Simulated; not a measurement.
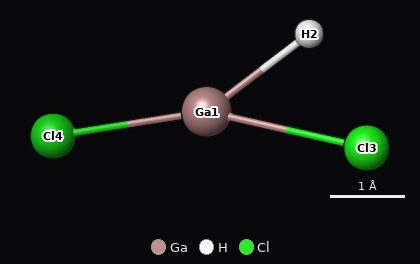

*The structure as given in the input (ball-and-stick view, seen at an oblique angle; atoms are numbered from 1 in the order of the input). Sticks mark near contacts.*

**Geometry relaxation of GaHCl2**

- system: GaHCl2
- method: RKS B3LYP/def2-SVP

The input holds or restrains some coordinates. It belongs to a series of runs on one base structure; here: pulled along the bonds that form and break, towards end B. Figures and captions count atoms from 1; the log counts them from 0 in places.

### What the program printed
```
The last accepted step is kept in [file] (removed where the run ends without a failure and the disk answers)
Engine: dft, aarch64-unknown-linux-gnu
Functional definition: B3LYP
  parameter a0 = 0.2
  parameter ax = 0.72
  parameter ac = 0.81
  exchange = (1 - a0 - ax)*slater_x + ax*b88_x + a0*exact_x
  correlation = (1 - ac)*vwn_rpa_c + ac*lyp_c
727 factors; integrals over basis functions are off by at most 2.8e-4 eV
mean field evaluation 1: about -77425.3628 eV, gradient 2.8e1 eV
mean field evaluation 2: about -77419.2215 eV, gradient 5.7e1 eV
mean field evaluation 4: about -77427.1514 eV, gradient 3.0e0 eV
mean field evaluation 8: about -77427.1851 eV, gradient 5.2e-2 eV
mean field evaluation 16: about -77427.1851 eV, gradient 1.7e-5 eV
mean field -77427.18514671 eV, -2845.3965721105 hartree, gradient 1.7e-5 eV, S^2 0.000000; 0 other end points of the search recorded, 0 dependent functions left out
the calculation of the forces begins
reference -77427.18535863 eV, -2845.3965798986 hartree; 33, 33 occupied and 40, 40 virtual orbitals, 727 factors
relax step   1: F+E_penalty+E_count = -77427.18514671 eV  Δ(F+E_penalty+E_count) = +0.000e0 eV  max|allowed force component| = 1.774e0 eV/Å  E_restraint = 33.76450987 eV  max|allowed force component, restraints' pulls added| = 4.534e1 eV/Å  Δτ_max = 0.0000 Å  (29 SCF iters, accepted)
  distance H 1 - Cl 2 = 1.8710 Å
  distance Ga 0 - H 1 = 1.7700 Å
  distance Ga 0 - Cl 2 = 2.4400 Å
these checks for a lower state are left out or cut short: starts, cluster_reference, orbital_swaps, neighbouring_geometries, increment
727 factors; integrals over basis functions are off by at most 5.5e-4 eV
mean field -77426.77917311 eV, -2845.3816528559 hartree, gradient 1.4e-5 eV, S^2 0.000000; 0 other end points of the search recorded, 0 dependent functions left out
[... from here on the field's lines of each further geometry are left out, up to the last ...]
relax step   2: F+E_penalty+E_count = -77426.77917311 eV  Δ(F+E_penalty+E_count) = +4.060e-1 eV  max|allowed force component| = 2.835e0 eV/Å  E_restraint = 19.14935879 eV  max|allowed force component, restraints' pulls added| = 3.269e1 eV/Å  Δτ_max = 0.1950 Å  (37 SCF iters, accepted)
relax step   3: F+E_penalty+E_count = -77426.51101222 eV  Δ(F+E_penalty+E_count) = +2.682e-1 eV  max|allowed force component| = 6.549e0 eV/Å  E_restraint = 7.78129047 eV  max|allowed force component, restraints' pulls added| = 1.849e1 eV/Å  Δτ_max = 0.1948 Å  (35 SCF iters, accepted)
relax step   4: F+E_penalty+E_count = -77427.44257409 eV  Δ(F+E_penalty+E_count) = -9.316e-1 eV  max|allowed force component| = 6.579e0 eV/Å  E_restraint = 1.62186765 eV  max|allowed force component, restraints' pulls added| = 9.189e0 eV/Å  Δτ_max = 0.1965 Å  (29 SCF iters, accepted)
relax step   5: F+E_penalty+E_count = -77428.64656212 eV  Δ(F+E_penalty+E_count) = -1.204e0 eV  max|allowed force component| = 2.690e0 eV/Å  E_restraint = 0.10050866 eV  max|allowed force component, restraints' pulls added| = 2.690e0 eV/Å  Δτ_max = 0.1987 Å  (28 SCF iters, accepted)
relax step   6: F+E_penalty+E_count = -77428.94295180 eV  Δ(F+E_penalty+E_count) = -2.964e-1 eV  max|allowed force component| = 1.191e0 eV/Å  E_restraint = 0.01433059 eV  max|allowed force component, restraints' pulls added| = 6.131e-1 eV/Å  Δτ_max = 0.1356 Å  (29 SCF iters, accepted)
relax step   7: F+E_penalty+E_count = -77428.97020779 eV  Δ(F+E_penalty+E_count) = -2.726e-2 eV  max|allowed force component| = 1.055e0 eV/Å  E_restraint = 0.01777621 eV  max|allowed force component, restraints' pulls added| = 2.604e-1 eV/Å  Δτ_max = 0.0922 Å  (29 SCF iters, accepted)
relax step   8: F+E_penalty+E_count = -77429.00341039 eV  Δ(F+E_penalty+E_count) = -3.320e-2 eV  max|allowed force component| = 8.951e-1 eV/Å  E_restraint = 0.03726771 eV  max|allowed force component, restraints' pulls added| = 7.488e-1 eV/Å  Δτ_max = 0.1965 Å  (29 SCF iters, accepted)
relax step   9: F+E_penalty+E_count = -77429.02934796 eV  Δ(F+E_penalty+E_count) = -2.594e-2 eV  max|allowed force component| = 8.416e-1 eV/Å  E_restraint = 0.02463511 eV  max|allowed force component, restraints' pulls added| = 3.732e-1 eV/Å  Δτ_max = 0.1996 Å  (28 SCF iters, accepted)
relax step  10: F+E_penalty+E_count = -77429.03083300 eV  Δ(F+E_penalty+E_count) = -1.485e-3 eV  max|allowed force component| = 8.399e-1 eV/Å  E_restraint = 0.02291984 eV  max|allowed force component, restraints' pulls added| = 2.046e-1 eV/Å  Δτ_max = 0.0213 Å  (29 SCF iters, accepted)
relax step  11: F+E_penalty+E_count = -77429.03285091 eV  Δ(F+E_penalty+E_count) = -2.018e-3 eV  max|allowed force component| = 8.360e-1 eV/Å  E_restraint = 0.02233915 eV  max|allowed force component, restraints' pulls added| = 1.359e-1 eV/Å  Δτ_max = 0.0262 Å  (29 SCF iters, accepted)
relax step  12: F+E_penalty+E_count = -77429.03802313 eV  Δ(F+E_penalty+E_count) = -5.172e-3 eV  max|allowed force component| = 8.720e-1 eV/Å  E_restraint = 0.01936503 eV  max|allowed force component, restraints' pulls added| = 3.805e-1 eV/Å  Δτ_max = 0.1973 Å  (29 SCF iters, accepted)
relax step  13: F+E_penalty+E_count = -77429.04663954 eV  Δ(F+E_penalty+E_count) = -8.616e-3 eV  max|allowed force component| = 8.104e-1 eV/Å  E_restraint = 0.02053526 eV  max|allowed force component, restraints' pulls added| = 2.725e-1 eV/Å  Δτ_max = 0.0785 Å  (28 SCF iters, accepted)
the calculation of the forces begins
reference -77429.04883418 eV, -2845.4650613618 hartree; 33, 33 occupied and 40, 40 virtual orbitals, 728 factors
relax step  14: F+E_penalty+E_count = -77429.04861778 eV  Δ(F+E_penalty+E_count) = -1.978e-3 eV  max|allowed force component| = 8.236e-1 eV/Å  E_restraint = 0.02026476 eV  max|allowed force component, restraints' pulls added| = 8.733e-3 eV/Å  Δτ_max = 0.0363 Å  (29 SCF iters, accepted)
  distance H 1 - Cl 2 = 1.3334 Å
  distance Ga 0 - H 1 = 2.7730 Å
  distance Ga 0 - Cl 2 = 3.4405 Å
728 factors; integrals over basis functions are off by at most 1.0e-3 eV
mean field evaluation 128: about -77429.0074 eV, gradient 3.5e0 eV
```

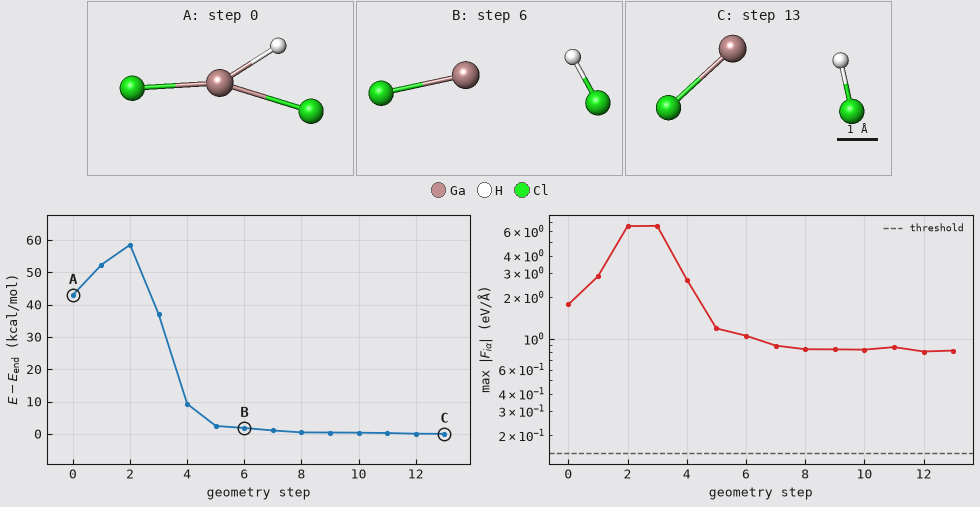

*Frames of the restrained relaxation (ball-and-stick view, seen on its broad side) above the curves, on which the letters mark them (the first geometry is step 0 here and step 1 in the log).*

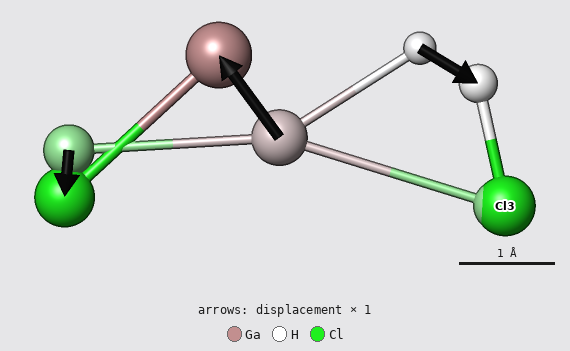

*Start (faint) and end (solid) with the displacements as black arrows, at true length (ball-and-stick view, seen on its broad side). The two geometries are laid on each other by the best rigid fit.*

The atom that moves furthest after the best rigid fit is Ga1 (1.09 Å). Largest moves by element: Ga 1.09 Å, H 0.72 Å, Cl 0.50 Å. Among the contacts that change: Ga1–H2 1.770 → 2.773 Å, Ga1–Cl3 2.440 → 3.440 Å, H2–Cl3 1.871 → 1.333 Å, Ga1–Cl4 2.240 → 2.228 Å. New bonds form: H2–Cl3 (1.87 → 1.33 Å). Bonds break: Ga1–Cl3 (2.44 → 3.44 Å), Ga1–H2 (1.77 → 2.77 Å). Over 13 geometry steps the energy falls by 43.0 kcal/mol. Largest force component: 1.8 eV/Å at the start, 0.82 eV/Å at the end. (Atoms are counted from 1 in the order of the input.)

```
mean field -77429.04861778 eV, -2845.4650534091 hartree, gradient 4.8e-6 eV, S^2 0.000000; 1 other end points of the search recorded, 0 dependent functions left out
the calculation of the forces begins
reference -77429.04883418 eV, -2845.4650613618 hartree; 33, 33 occupied and 40, 40 virtual orbitals, 728 factors
Total energy: -77429.04883418 eV, -2845.4650613618 hartree
Atom 0 at    -0.977088     0.000000     0.453630 Å, force    -0.097729     0.000000    -0.034728 eV/Å
Atom 1 at     1.590265    -0.000000     1.501670 Å, force     0.795036    -0.000000    -0.795448 eV/Å
Atom 2 at     2.463169     0.000000     0.493740 Å, force    -0.706040     0.000000     0.823613 eV/Å
Atom 3 at    -1.698846    -0.000000    -1.653841 Å, force     0.008733     0.000000     0.006563 eV/Å
Dipole moment:     0.063486     0.000000     0.568784 e Å
```

### Trajectory as extended XYZ (Å, eV, eV/Å), 14 frames, from step=1 to step=14
```
4
Properties=species:S:1:pos:R:3:forces:R:3 step=1 energy=-77427.18515
Ga    0.0000    0.0000    0.0000   -0.3215   0.0000   1.7744
H     0.9098    0.0000    1.5183   -1.2869   0.0000  -0.7962
Cl    2.4075    0.0000    0.3969    0.8514   0.0000  -0.8366
Cl   -1.9398    0.0000   -1.1200    0.7571   0.0000  -0.1416
4
Properties=species:S:1:pos:R:3:forces:R:3 step=2 energy=-77426.77917
Ga   -0.1665    0.0000   -0.1014    1.7294   0.0000   2.8353
H     1.0250    0.0000    1.5677    0.7501   0.0000  -2.1426
Cl    2.4691    0.0000    0.4582   -0.3200   0.0000   1.0432
Cl   -1.9501    0.0000   -1.1293   -2.1594   0.0000  -1.7359
4
Properties=species:S:1:pos:R:3:forces:R:3 step=3 energy=-77426.51101
Ga   -0.3394    0.0000   -0.1914    5.5686   0.0000   4.3635
H     1.1832    0.0000    1.5795    2.5755   0.0000  -2.6456
Cl    2.5203    0.0000    0.5609   -1.5952   0.0000   2.4099
Cl   -1.9867    0.0000   -1.1538   -6.5488   0.0000  -4.1278
4
Properties=species:S:1:pos:R:3:forces:R:3 step=4 energy=-77427.44257
Ga   -0.4693    0.0000   -0.2461    5.8367   0.0000   4.0248
H     1.3797    0.0000    1.5730    2.7193   0.0000  -2.1742
Cl    2.5740    0.0000    0.6959   -1.9767   0.0000   2.2499
Cl   -2.1068    0.0000   -1.2276   -6.5793   0.0000  -4.1006
4
Properties=species:S:1:pos:R:3:forces:R:3 step=5 energy=-77428.64656
Ga   -0.5390    0.0000   -0.2465    2.2531   0.0000   1.6915
H     1.5368    0.0000    1.5631    1.2071   0.0000  -0.8494
Cl    2.6533    0.0000    0.8142   -0.7703   0.0000   0.9336
Cl   -2.2736    0.0000   -1.3356   -2.6899   0.0000  -1.7757
4
Properties=species:S:1:pos:R:3:forces:R:3 step=6 energy=-77428.94295
Ga   -0.5744    0.0000   -0.1742    0.1172   0.0000   0.3030
H     1.5911    0.0000    1.5628    1.1910   0.0000  -0.7567
Cl    2.7245    0.0000    0.8436   -0.8935   0.0000   0.8124
Cl   -2.3636    0.0000   -1.4370   -0.4147   0.0000  -0.3587
4
Properties=species:S:1:pos:R:3:forces:R:3 step=7 energy=-77428.97021
Ga   -0.6149    0.0000   -0.0914   -0.1201   0.0000   0.1535
H     1.6093    0.0000    1.5632    1.0548   0.0000  -0.7086
Cl    2.7139    0.0000    0.8105   -0.7790   0.0000   0.7510
Cl   -2.3308    0.0000   -1.4871   -0.1557   0.0000  -0.1959
4
Properties=species:S:1:pos:R:3:forces:R:3 step=8 energy=-77429.00341
Ga   -0.7135    0.0000    0.0785   -0.4548   0.0000  -0.2248
H     1.6453    0.0000    1.5627    0.8951   0.0000  -0.6664
Cl    2.6897    0.0000    0.7373   -0.6917   0.0000   0.6873
Cl   -2.2439    0.0000   -1.5834    0.2515   0.0000   0.2039
4
Properties=species:S:1:pos:R:3:forces:R:3 step=9 energy=-77429.02935
Ga   -0.8215    0.0000    0.2463   -0.2051   0.0000  -0.0086
H     1.6384    0.0000    1.5394    0.8416   0.0000  -0.7306
Cl    2.6088    0.0000    0.6267   -0.6870   0.0000   0.7380
Cl   -2.0482    0.0000   -1.6173    0.0505   0.0000   0.0012
4
Properties=species:S:1:pos:R:3:forces:R:3 step=10 energy=-77429.03083
Ga   -0.8305    0.0000    0.2626   -0.2085   0.0000  -0.0239
H     1.6355    0.0000    1.5368    0.8399   0.0000  -0.7353
Cl    2.5999    0.0000    0.6176   -0.6896   0.0000   0.7429
Cl   -2.0274    0.0000   -1.6218    0.0582   0.0000   0.0163
4
Properties=species:S:1:pos:R:3:forces:R:3 step=11 energy=-77429.03285
Ga   -0.8414    0.0000    0.2777   -0.2005   0.0000  -0.0242
H     1.6312    0.0000    1.5358    0.8360   0.0000  -0.7379
Cl    2.5899    0.0000    0.6105   -0.6911   0.0000   0.7458
Cl   -2.0021    0.0000   -1.6288    0.0557   0.0000   0.0163
4
Properties=species:S:1:pos:R:3:forces:R:3 step=12 energy=-77429.03802
Ga   -0.9330    0.0000    0.4011   -0.2388   0.0000  -0.3053
H     1.6076    0.0000    1.5268    0.8720   0.0000  -0.8357
Cl    2.5136    0.0000    0.5442   -0.7749   0.0000   0.8558
Cl   -1.8108    0.0000   -1.6769    0.1417   0.0000   0.2851
4
Properties=species:S:1:pos:R:3:forces:R:3 step=13 energy=-77429.04664
Ga   -0.9595    0.0000    0.4379   -0.1630   0.0000  -0.1793
H     1.5935    0.0000    1.5111    0.8012   0.0000  -0.7845
Cl    2.4765    0.0000    0.5123   -0.7067   0.0000   0.8104
Cl   -1.7330    0.0000   -1.6661    0.0685   0.0000   0.1533
4
Properties=species:S:1:pos:R:3:forces:R:3 step=14 energy=-77429.04862
Ga   -0.9771    0.0000    0.4536   -0.0977   0.0000  -0.0347
H     1.5903    0.0000    1.5017    0.7950   0.0000  -0.7954
Cl    2.4632    0.0000    0.4937   -0.7060   0.0000   0.8236
Cl   -1.6988    0.0000   -1.6538    0.0087   0.0000   0.0066
```

The run was set up as follows.

### The input
```yaml
crystal:
  periodic: [false, false, false]
  atoms:
    - { symbol: Ga, position_ang: [0.0, 0.0, 0.0] }
    - { symbol: H, position_ang: [0.9098, 0.0, 1.5183] }
    - { symbol: Cl, position_ang: [2.4075, 0.0, 0.3969] }
    - { symbol: Cl, position_ang: [-1.9398, 0.0, -1.12] }
basis:
  gaussian: { orbitals: def2-SVP }
hamiltonian:
  xc: b3lyp
relax:
  f_tol: 0.15
  max_steps: 25
  restrain:
    - { distance: [1, 2], at: 1.37, k: 30.0 }
    - { distance: [0, 1], at: 2.77, k: 30.0 }
    - { distance: [0, 2], at: 3.44, k: 30.0 }
```

Command:
```bash
dft run input.yaml --threads 1 --pin off --max-ram 2048MiB --backend cpu --events-out ev --progress --plain --runs-dir out
```

### Summary

```json
{"quantity": "outcome", "value": "converged under the restraints of the input"}
{"quantity": "total energy", "value": "−77429.0488 eV"}
{"quantity": "mean-field energy", "value": "−77429.0488 eV"}
{"quantity": "largest force (length of the vector) at the end, held atoms and coordinates included", "value": "1.125 eV/Å"}
{"quantity": "hardware", "value": "1 thread of Arm Neoverse V1, 24 GiB of memory available, shared host"}
{"quantity": "wall time", "value": "40 s"}
{"quantity": "peak memory", "value": "0.14 GiB"}
```
